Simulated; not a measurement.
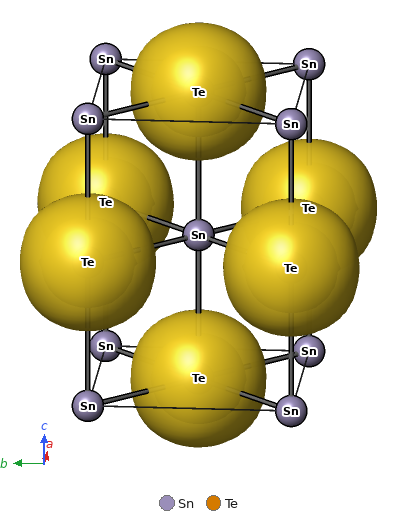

*SnTe. Isosurface of the electron localisation function at 0.55 (yellow), seen at an oblique angle. Core shells and regions of very low density are left out. Sticks mark near contacts.*

Space group I4/mmm; started from the rocksalt prototype, which need not be the ambient phase; changed on purpose from its base cell (uniaxial z strain +4.0%).

Method: DFT, PBE, plane waves, PAW.

What do the ELF domains correspond to?

Answer. The ELF exceeds this value in two regions wrapped around Te (the valence shell of each), counted in one cell of 4 atoms. Regions shared between cells count once. Along the contacts the grid gives the following. Sn–Te (3.19 Å): the ELF peaks at about 0.65 in the valence shell of Te, 1.3 Å from its nucleus, and drops to about 0.35 between the two atoms. Sn–Te (3.32 Å): the ELF peaks at about 0.65 in the valence shell of Te, 1.3 Å from its nucleus, and drops to about 0.30 between the two atoms.

Run time: the PBE single point behind this (2 atoms in its input) took 4 s (wall time) on 2 threads (processor not recorded). The command was `dft run input.yaml --threads 2 --pin off --max-ram 2211MiB --backend cpu --events-out ev --progress --plain --runs-dir out`. The program was a development build.
